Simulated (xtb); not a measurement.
## C5H14Si: frequency calculation (part 1 of 2)

The run: frequency calculation of C5H14Si (SiH2Me(tBu)), SMILES [H][Si]([H])(C)C(C)(C)C. Method and program: GFN2-xTB (xtb 6.7.1).

The geometry was optimised with GFN2-xTB.

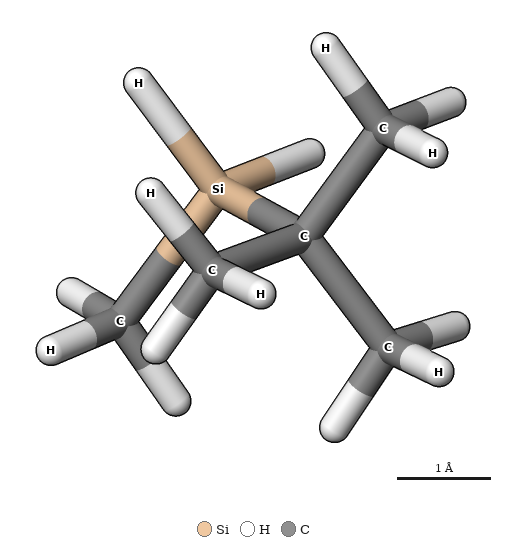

The input geometry (stick view, seen at a tilt). Bond lengths as drawn: C–C 1.53 Å, C–H 1.09 Å, C–Si 1.90 to 1.92 Å and H–Si 1.47 Å.

The input (coord):
```
$coord
      1.676319353372      1.850457615756      1.163069737923  si
      1.730138753401      1.799151551472      3.940230147935  h
      4.281269021646      1.840725526214      0.197419688240  h
      0.006462863346      4.823979467377      0.054386317867  c
     -0.033863892153      4.954313878193     -1.993169732688  h
      0.973511310362      6.489546279100      0.759046292478  h
     -1.930827667836      4.904954231817      0.726278441477  h
     -0.014985528168     -1.135158483063     -0.021807439478  c
      1.423795251338     -3.473543384197      0.878571469861  c
     -0.120205478787     -1.169249142351     -2.910102642879  c
     -2.712380598459     -1.255628523508      1.009718462910  c
      0.493501977446     -5.193005184994      0.228467888467  h
      3.347460857162     -3.472239473171      0.153502453103  h
      1.514086365573     -3.530556421377      2.931588828916  h
      1.771334782918     -1.087424001155     -3.713141759538  h
     -1.197198191734      0.428930035768     -3.626516713986  h
     -1.024231559547     -2.896024183250     -3.578782232078  h
     -3.824049785793      0.345120682140      0.354550415502  h
     -2.711284557307     -1.244403550327      3.066231815295  h
     -3.648909968562     -2.979928023184      0.380515252455  h
$end
```

File .CHRG:
```
0
```

File .UHF:
```
0
```

File xcontrol:
```
$hess
   sccacc=0.3
$end
```

Hardware: 1 thread of Intel Xeon @ 2.70GHz, 189 GiB of memory available, shared host.

Launch command:
```bash
xtb coord --hess --input xcontrol > xtb.out
```

Output:
```
* xtb version 6.7.1
   ID    Z sym.   atoms
    1   14 si     1
    2    1 h      2, 3, 5-7, 12-20
    3    6 c      4, 8-11

           -------------------------------------------------
          |                Calculation Setup                |
           -------------------------------------------------

          program call               : xtb coord --hess --input xcontrol
          coordinate file            : coord
          omp threads                :                     1

           -------------------------------------------------
          |                 G F N 2 - x T B                 |
           -------------------------------------------------

      * Hamiltonian:
        H0-scaling (s, p, d)           1.850000    2.230000    2.230000
        zeta-weighting                 0.500000
      * Dispersion:
        s8                             2.700000
        a1                             0.520000
        a2                             5.000000
        s9                             5.000000
      * Repulsion:
        kExp                           1.500000    1.000000
        rExp                           1.000000
      * Coulomb:
        alpha                          2.000000
        third order                    shell-resolved
        anisotropic                    true
        a3                             3.000000
        a5                             4.000000
        cn-shift                       1.200000
        cn-exp                         4.000000
        max-rad                        5.000000

          ...................................................
          :                      SETUP                      :
          :.................................................:
          :  # basis functions                  44          :
          :  # atomic orbitals                  43          :
          :  # shells                           27          :
          :  # electrons                        38          :
          :  max. iterations                   250          :
          :  Hamiltonian                  GFN2-xTB          :
          :  restarted?                      false          :
          :  GBSA solvation                  false          :
          :  PC potential                    false          :
          :  electronic temp.          300.0000000     K    :
          :  accuracy                    1.0000000          :
          :  -> integral cutoff          0.2500000E+02      :
          :  -> integral neglect         0.1000000E-07      :
          :  -> SCF convergence          0.1000000E-05 Eh   :
          :  -> wf. convergence          0.1000000E-03 e    :
          :  Broyden damping             0.4000000          :
          :  net charge                          0          :
          :  unpaired electrons                  0          :
          ...................................................

 iter      E             dE          RMSdq      gap      omega  full diag
   1    -19.7522934 -0.197523E+02  0.413E+00    6.64       0.0  T
   2    -19.8501599 -0.978665E-01  0.190E+00    5.56       1.0  T
   3    -19.8519435 -0.178360E-02  0.171E+00    5.93       1.0  T
   4    -19.8544588 -0.251528E-02  0.762E-01    5.75       1.0  T
   5    -19.8542011  0.257639E-03  0.463E-01    5.80       1.0  T
   6    -19.8545242 -0.323047E-03  0.116E-01    5.68       1.0  T
   7    -19.8545751 -0.508861E-04  0.546E-02    5.69       1.0  T
   8    -19.8545774 -0.228156E-05  0.135E-02    5.69       1.7  T
   9    -19.8545775 -0.125266E-06  0.595E-03    5.69       3.8  T
  10    -19.8545776 -0.105154E-06  0.169E-03    5.69      13.2  T
  11    -19.8545776 -0.127038E-08  0.854E-04    5.69      26.2  T
  12    -19.8545776 -0.112657E-08  0.243E-04    5.69      92.0  T

   *** convergence criteria satisfied after 12 iterations ***

         #    Occupation            Energy/Eh            Energy/eV
      -------------------------------------------------------------
         1        2.0000           -0.7291742             -19.8418
       ...           ...                  ...                  ...
        13        2.0000           -0.4547537             -12.3745
        14        2.0000           -0.4441881             -12.0870
        15        2.0000           -0.4245633             -11.5530
        16        2.0000           -0.4237646             -11.5312
        17        2.0000           -0.4212393             -11.4625
        18        2.0000           -0.4063582             -11.0576
        19        2.0000           -0.3754755             -10.2172 (HOMO)
        20                         -0.1664583              -4.5296 (LUMO)
        21                         -0.1575607              -4.2874
        22                         -0.1535521              -4.1784
        23                         -0.0603191              -1.6414
        24                         -0.0594629              -1.6181
       ...                                ...                  ...
        43                          0.7253877              19.7388
      -------------------------------------------------------------
                  HL-Gap            0.2090172 Eh            5.6876 eV
             Fermi-level           -0.2709669 Eh           -7.3734 eV

 SCC (total)                   0 d,  0 h,  0 min,  0.022 sec
 SCC setup                      ...        0 min,  0.000 sec (  1.190%)
 Dispersion                     ...        0 min,  0.000 sec (  0.771%)
 classical contributions        ...        0 min,  0.000 sec (  0.221%)
 integral evaluation            ...        0 min,  0.003 sec ( 14.455%)
 iterations                     ...        0 min,  0.010 sec ( 48.268%)
 molecular gradient             ...        0 min,  0.007 sec ( 33.894%)
 printout                       ...        0 min,  0.000 sec (  1.113%)

         :::::::::::::::::::::::::::::::::::::::::::::::::::::
         ::                     SUMMARY                     ::
         :::::::::::::::::::::::::::::::::::::::::::::::::::::
         :: total energy             -19.567878607082 Eh    ::
         :: gradient norm              0.000038609545 Eh/a0 ::
         :: HOMO-LUMO gap              5.687647230644 eV    ::
         ::.................................................::
         :: SCC energy               -19.854501297541 Eh    ::
         :: -> isotropic ES            0.018638818774 Eh    ::
         :: -> anisotropic ES          0.008379755462 Eh    ::
         :: -> anisotropic XC          0.010382752011 Eh    ::
         :: -> dispersion             -0.013700188612 Eh    ::
         :: repulsion energy           0.286622690459 Eh    ::
         :: add. restraining           0.000000000000 Eh    ::
         :: total charge              -0.000000000000 e     ::
         :::::::::::::::::::::::::::::::::::::::::::::::::::::

           -------------------------------------------------
          |                Numerical Hessian                |
           -------------------------------------------------
step length          :   0.00500
SCC accuracy         :   0.30000
Hessian scale factor :   1.00000
frozen atoms in %    :   0.00000    0
RMS gradient         :   0.00004
estimated CPU  time      0.02 min

writing file <hessian>.

 projected vibrational frequencies (cm⁻¹)
eigval :       -0.00    -0.00    -0.00    -0.00     0.00     0.00
eigval :       43.97   128.74   149.03   211.00   228.96   247.95
eigval :      267.99   273.96   358.22   373.76   389.19   470.40
eigval :      592.50   607.59   685.07   759.69   778.21   823.92
eigval :      839.53   892.66   965.14   972.93   973.44  1034.08
eigval :     1034.99  1222.51  1224.16  1237.99  1370.72  1411.28
eigval :     1412.82  1433.50  1485.75  1491.15  1501.19  1502.35
eigval :     1504.10  1516.58  1516.94  1519.67  2200.87  2208.84
eigval :     2991.63  2992.20  2998.78  3016.22  3022.08  3024.66
eigval :     3027.74  3029.55  3031.23  3039.60  3039.69  3049.16
           -------------------------------------------------
          |                Property Printout                |
           -------------------------------------------------

    * Orbital Energies and Occupations

         #    Occupation            Energy/Eh            Energy/eV
      -------------------------------------------------------------
         1        2.0000           -0.7291744             -19.8418
       ...           ...                  ...                  ...
         7        2.0000           -0.4891652             -13.3109
         8        2.0000           -0.4874989             -13.2655
         9        2.0000           -0.4862921             -13.2327
        10        2.0000           -0.4679965             -12.7348
        11        2.0000           -0.4639459             -12.6246
        12        2.0000           -0.4558201             -12.4035
        13        2.0000           -0.4547534             -12.3745
        14        2.0000           -0.4441882             -12.0870
        15        2.0000           -0.4245639             -11.5530
        16        2.0000           -0.4237650             -11.5312
        17        2.0000           -0.4212400             -11.4625
        18        2.0000           -0.4063578             -11.0576
        19        2.0000           -0.3754760             -10.2172 (HOMO)
        20                         -0.1664585              -4.5296 (LUMO)
        21                         -0.1575603              -4.2874
        22                         -0.1535521              -4.1784
        23                         -0.0603195              -1.6414
        24                         -0.0594630              -1.6181
        25                          0.1103669               3.0032
        26                          0.1176986               3.2027
        27                          0.1202497               3.2722
        28                          0.1498350               4.0772
        29                          0.1630133               4.4358
        30                          0.2011093               5.4725
       ...                                ...                  ...
        43                          0.7253876              19.7388
      -------------------------------------------------------------
                  HL-Gap            0.2090175 Eh            5.6877 eV
             Fermi-level           -0.2709672 Eh           -7.3734 eV

     #   Z          covCN         q      C6AA      α(0)
     1  14 si       3.639     0.466    98.459    19.031
     2   1 h        0.916    -0.091     5.259     3.587
     3   1 h        0.916    -0.091     5.260     3.587
     4   6 c        3.650    -0.201    24.839     7.159
     5   1 h        0.925     0.032     2.562     2.503
     6   1 h        0.925     0.022     2.709     2.574
     7   1 h        0.925     0.032     2.565     2.505
     8   6 c        3.795    -0.075    21.946     6.671
     9   6 c        3.782    -0.107    22.566     6.767
    10   6 c        3.777    -0.105    22.533     6.763
    11   6 c        3.777    -0.105    22.532     6.763
    12   1 h        0.924     0.031     2.571     2.508
    13   1 h        0.925     0.021     2.723     2.580
    14   1 h        0.925     0.021     2.725     2.581
    15   1 h        0.925     0.023     2.690     2.565
    16   1 h        0.925     0.024     2.675     2.558
    17   1 h        0.924     0.029     2.596     2.520
    18   1 h        0.925     0.024     2.678     2.559
    19   1 h        0.925     0.023     2.689     2.564
    20   1 h        0.924     0.029     2.596     2.519

 Mol. C6AA /au·bohr⁶  :       3319.168368
 Mol. C8AA /au·bohr⁸  :      86409.642239
 Mol. α(0) /au        :         90.863405

Wiberg/Mayer (AO) data.
largest (>0.10) Wiberg bond orders for each atom

 ---------------------------------------------------------------------------
     #   Z sym  total        # sym  WBO       # sym  WBO       # sym  WBO
```
